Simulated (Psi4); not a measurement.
Run report: CHF, excited-state calculation (part 1 of 2)

- system: CHF, SMILES [CH]F
- method: EOM-CCSD/6-31++G**, RHF (Psi4 1.11)

The geometry comes from this level: GFN2-xTB.

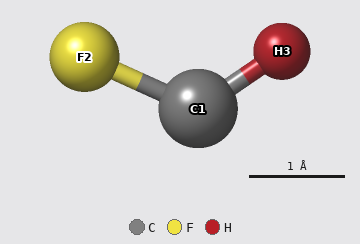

Fig. 1: The structure as given in the input (ball-and-stick view, seen on its broad side; atoms are numbered from 1 in the order of the input).

## Input file (calc.dat)
```
memory 1600 mb

molecule {
  0 1
  C     -0.128130    -0.359190    -0.106370
  F      0.969610    -0.011280     0.530170
  H     -0.841470     0.370470    -0.423800
  symmetry c1
}

set globals {
  basis 6-31++G**
  scf_type pk
  roots_per_irrep [3]
}

energy('eom-ccsd')
```

Run on 1 thread of Intel Xeon (Sapphire Rapids), 64 GiB of memory available, shared host.

Run as:
```bash
psi4 -n 1 calc.dat calc.out
```

## Output
```
Psi4 1.11 release

   => Loading Basis Set <=

    Name: 6-31++G**
    Role: ORBITAL
    Keyword: BASIS

         ---------------------------------------------------------
                                   SCF
                              RHF Reference
                        1 Threads,   1525 MiB Core
         ---------------------------------------------------------

  ==> Geometry <==

    Molecular point group: c1
    Full point group: Cs

    Geometry (in Angstrom), charge = 0, multiplicity = 1:

       Center              X                  Y                   Z               Mass
    ------------   -----------------  -----------------  -----------------  -----------------
         C           -0.728502631125    -0.230382363845     0.000000000000    12.000000000000
         F            0.540068590510     0.118880721724    -0.000000000000    18.998403162730
         H           -1.506619895302     0.502115417236     0.000000000000     1.007825032230

  Running in c1 symmetry.

  Rotational constants: A =     23.85139  B =      1.15067  C =      1.09771 [cm^-1]
  Rotational constants: A = 715046.60014  B =  34496.09509  C =  32908.48629 [MHz]
  Nuclear repulsion =   26.976024313537526

  Charge       = 0
  Multiplicity = 1
  Electrons    = 16
  Nalpha       = 8
  Nbeta        = 8

  ==> Algorithm <==

  SCF Algorithm Type is PK.
  DIIS enabled.
  MOM disabled.
  Fractional occupation disabled.
  Guess Type is SAD.
  Energy threshold   = 1.00e-08
  Density threshold  = 1.00e-08
  Integral threshold = 1.00e-12

  ==> Primary Basis <==

  Basis Set: 6-31++G**
    Blend: 6-31++G**
    Number of shells: 20
    Number of basis functions: 44
    Number of Cartesian functions: 44
    Spherical Harmonics?: false
    Max angular momentum: 2

  ==> Integral Setup <==

  Using in-core PK algorithm.
   Calculation information:
      Number of atoms:                   3
      Number of AO shells:              20
      Number of primitives:             40
      Number of atomic orbitals:        44
      Number of basis functions:        44

      Integral cutoff                 1.00e-12
      Number of threads:                 1

  Performing in-core PK
  Using 981090 doubles for integral storage.
  We computed 22152 shell quartets total.
  Whereas there are 22155 unique shell quartets.

  ==> DiskJK: Disk-Based J/K Matrices <==

    J tasked:                  Yes
    K tasked:                  Yes
    wK tasked:                  No
    Memory [MiB]:             1144
    Schwarz Cutoff:          1E-12

  Minimum eigenvalue in the overlap matrix is 3.4747300890E-03.
  Reciprocal condition number of the overlap matrix is 5.2549054746E-04.
    Using symmetric orthogonalization.

  ==> Pre-Iterations <==

  SCF Guess: Superposition of Atomic Densities via on-the-fly atomic UHF (no occupation information).

   -------------------------
    Irrep   Nso     Nmo
   -------------------------
     A         44      44
   -------------------------
    Total      44      44
   -------------------------

  ==> Iterations <==

                        Total Energy        Delta E     RMS |[F,P]|

   @RHF iter SAD:  -137.04056038705420   -1.37041e+02   0.00000e+00
   @RHF iter   1:  -137.72837233413730   -6.87812e-01   4.45347e-03 DIIS/ADIIS
   @RHF iter   2:  -137.74551600408699   -1.71437e-02   1.63995e-03 DIIS/ADIIS
   @RHF iter   3:  -137.74764902060338   -2.13302e-03   7.12076e-04 DIIS/ADIIS
   @RHF iter   4:  -137.74811053534739   -4.61515e-04   1.36357e-04 DIIS/ADIIS
   @RHF iter   5:  -137.74816446314443   -5.39278e-05   4.49047e-05 DIIS
   @RHF iter   6:  -137.74817059983351   -6.13669e-06   1.31156e-05 DIIS
   @RHF iter   7:  -137.74817103349562   -4.33662e-07   2.23023e-06 DIIS
   @RHF iter   8:  -137.74817104563365   -1.21380e-08   3.72251e-07 DIIS
   @RHF iter   9:  -137.74817104602181   -3.88155e-10   8.97069e-08 DIIS
   @RHF iter  10:  -137.74817104604696   -2.51532e-11   1.79778e-08 DIIS
   @RHF iter  11:  -137.74817104604804   -1.08002e-12   4.27430e-09 DIIS
  Energy and wave function converged.

  ==> Post-Iterations <==

    Orbital Energies [Eh]
    ---------------------

    Doubly Occupied:

       1A    -26.379559     2A    -11.368666     3A     -1.682703
       4A     -0.930569     5A     -0.770055     6A     -0.717192
       7A     -0.704816     8A     -0.383433

    Virtual:

       9A      0.045120    10A      0.045219    11A      0.096407
      12A      0.134365    13A      0.160887    14A      0.190263
      15A      0.326916    16A      0.334480    17A      0.362177
      18A      0.385035    19A      0.395254    20A      0.513410
      21A      0.873490    22A      0.887010    23A      0.921900
      24A      1.151252    25A      1.222004    26A      1.637256
      27A      1.738535    28A      1.764756    29A      1.814746
      30A      1.859980    31A      1.865424    32A      2.028255
      33A      2.120568    34A      2.144360    35A      2.227273
      36A      2.367776    37A      2.659391    38A      2.683795
      39A      2.874840    40A      3.073633    41A      3.424864
      42A      3.740362    43A      4.688611    44A      5.457958

    Final Occupation by Irrep:
              A
    DOCC [     8 ]
    NA   [     8 ]
    NB   [     8 ]

  @RHF Final Energy:  -137.74817104604804

   => Energetics <=

    Nuclear Repulsion Energy =             26.9760243135375255
    One-Electron Energy =                -243.5744033949360130
    Two-Electron Energy =                  78.8502080353504624
    Total Energy =                       -137.7481710460480144

Computation Completed

Properties will be evaluated at   0.000000,   0.000000,   0.000000 [a0]

Properties computed using the SCF density matrix

 Multipole Moments:

 ------------------------------------------------------------------------------------
     Multipole            Electronic (a.u.)      Nuclear  (a.u.)        Total (a.u.)
 ------------------------------------------------------------------------------------

 L = 1.  Multiply by 2.5417464519 to convert [e a0] to [Debye]
 Dipole X            :          1.5439112           -1.9218862           -0.3779750
 Dipole Y            :          0.3510578            0.3585712            0.7096290
 Dipole Z            :         -0.0000000            0.0000000           -0.0000000
 Magnitude           :                                                    0.8040139

 ------------------------------------------------------------------------------------

	total time  =          0 seconds =       0.00 minutes
 MINTS: Wrapper to libmints.

   Calculation information:
      Number of threads:                 1
      Number of atoms:                   3
      Number of AO shells:              20
      Number of SO shells:              20
      Number of primitives:             40
      Number of atomic orbitals:        44
      Number of basis functions:        44

      Number of irreps:                  1
      Integral cutoff                 1.00e-12
      Number of functions per irrep: [  44 ]

 OEINTS: Overlap, kinetic, potential, dipole, and quadrupole integrals
         stored in file 35.

      Computing two-electron integrals...done
      Computed 249076 non-zero two-electron integrals.
        Stored in file 33.

	Wfn Parameters:
	--------------------
	Wavefunction         = CCSD
	Number of irreps     = 1
	Number of MOs        = 44
	Number of active MOs = 44
	AO-Basis             = NONE
	Semicanonical        = false
	Reference            = RHF
	Print Level          = 1

	IRREP	# MOs	# FZDC	# DOCC	# SOCC	# VIRT	# FZVR
	-----	-----	------	------	------	------	------
	 A	   44	    0	    8	    0	    36	    0
	Transforming integrals...
	IWL integrals will be deleted.
	(OO|OO)...
	Presorting SO-basis two-electron integrals.
	Sorting File: SO Ints (nn|nn) nbuckets = 1
	Constructing frozen core operators
	Starting first half-transformation.
	Sorting half-transformed integrals.
	First half integral transformation complete.
	Starting second half-transformation.
	Two-electron integral transformation complete.
	(OO|OV)...
	Starting second half-transformation.
	Two-electron integral transformation complete.
	(OO|VV)...
	Starting second half-transformation.
	Two-electron integral transformation complete.
	(OV|OO)...
	Starting first half-transformation.
	Sorting half-transformed integrals.
	First half integral transformation complete.
	Starting second half-transformation.
	Two-electron integral transformation complete.
	(OV|OV)...
	Starting second half-transformation.
	Two-electron integral transformation complete.
	(OV|VV)...
	Starting second half-transformation.
	Two-electron integral transformation complete.
	(VV|OO)...
	Starting first half-transformation.
	Sorting half-transformed integrals.
	First half integral transformation complete.
	Starting second half-transformation.
	Two-electron integral transformation complete.
	(VV|OV)...
	Starting second half-transformation.
	Two-electron integral transformation complete.
	(VV|VV)...
	Starting second half-transformation.
	Two-electron integral transformation complete.
	Frozen core energy     =      0.00000000000000

	Size of irrep 0 of <ab|cd> integrals:      1.680 (MW) /     13.437 (MB)
	Total:                                     1.680 (MW) /     13.437 (MB)

	Size of irrep 0 of <ia|bc> integrals:      0.373 (MW) /      2.986 (MB)
	Total:                                     0.373 (MW) /      2.986 (MB)

	Size of irrep 0 of tijab amplitudes:       0.083 (MW) /      0.664 (MB)
	Total:                                     0.083 (MW) /      0.664 (MB)

	Nuclear Rep. energy          =     26.97602431353753
	SCF energy                   =   -137.74817104604804
	One-electron energy          =   -243.57440344630282
	Two-electron energy          =     78.85020808671713
	Reference energy             =   -137.74817104604816

	total time  =          0 seconds =       0.00 minutes
            **************************
            *                        *
            *        CCENERGY        *
            *                        *
            **************************

    Nuclear Rep. energy (wfn)     =   26.976024313537526
    SCF energy          (wfn)     = -137.748171046048043
    Reference energy    (file100) = -137.748171046048157

    Input parameters:
    -----------------
    Wave function   =     CCSD
    Reference wfn   =     RHF
    Brueckner       =     No
    Memory (Mbytes) =     1600.0
    Maxiter         =     50
    R_Convergence   =     1.0e-07
    E_Convergence   =     1.0e-06
    Restart         =     Yes
    DIIS            =     Yes
    AO Basis        =     NONE
    ABCD            =     NEW
    Cache Level     =     2
    Cache Type      =     LOW
    Print Level     =     1
    Num. of threads =     1
    # Amps to Print =     10
    Print MP2 Amps? =     No
    Analyze T2 Amps =     No
    Print Pair Ener =     No
    Local CC        =     No
    SCS-MP2         =     False
    SCSN-MP2        =     False
    SCS-CCSD        =     False

MP2 correlation energy -0.2946322735349938
                Solving CC Amplitude Equations
                ------------------------------
  Iter             Energy              RMS        T1Diag      D1Diag    New D1Diag    D2Diag
  ----     ---------------------    ---------   ----------  ----------  ----------   --------
     0        -0.294632273534994    0.000e+00    0.000000    0.000000    0.000000    0.120326
     1        -0.298653651328863    7.083e-02    0.013383    0.043641    0.043641    0.146748
     2        -0.308921736127376    2.945e-02    0.012881    0.042388    0.042388    0.161100
     3        -0.312847154316317    1.756e-02    0.016564    0.055965    0.055965    0.177903
     4        -0.312762305823860    6.798e-03    0.017492    0.059409    0.059409    0.185076
     5        -0.312841327148016    3.191e-03    0.017784    0.060585    0.060585    0.188876
     6        -0.312905874502254    1.326e-03    0.017752    0.060339    0.060339    0.190318
     7        -0.312890296225644    5.230e-04    0.017667    0.059943    0.059943    0.190714
     8        -0.312896003950430    2.118e-04    0.017627    0.059764    0.059764    0.190858
     9        -0.312899826159946    7.968e-05    0.017611    0.059694    0.059694    0.190912
    10        -0.312897599995990    3.014e-05    0.017604    0.059670    0.059670    0.190924
    11        -0.312898333337719    1.150e-05    0.017602    0.059661    0.059661    0.190931
    12        -0.312898148000772    3.922e-06    0.017602    0.059661    0.059661    0.190932
    13        -0.312898257328252    1.681e-06    0.017601    0.059661    0.059661    0.190932
    14        -0.312898296371961    6.506e-07    0.017601    0.059661    0.059661    0.190933
    15        -0.312898310528422    2.582e-07    0.017601    0.059661    0.059661    0.190933
    16        -0.312898313208395    1.292e-07    0.017601    0.059661    0.059661    0.190933
    17        -0.312898313131922    6.425e-08    0.017601    0.059661    0.059661    0.190933

    Iterations converged.

    Largest TIA Amplitudes:
              5   1         0.0481693462
              5   4         0.0312785292
              7   7         0.0161076261
              5   8         0.0115263772
              5  12         0.0109357061
              4   9        -0.0103838798
              7   6         0.0101603689
              7   2         0.0098901808
              3   7         0.0090095534
              3  11         0.0088882054
```

Timing: the Psi4 run behind this (3 atoms in its input) needed 12 s of wall time on one thread of Intel Xeon Platinum 8488C (Sapphire Rapids). The machine was shared, so the time is rough.
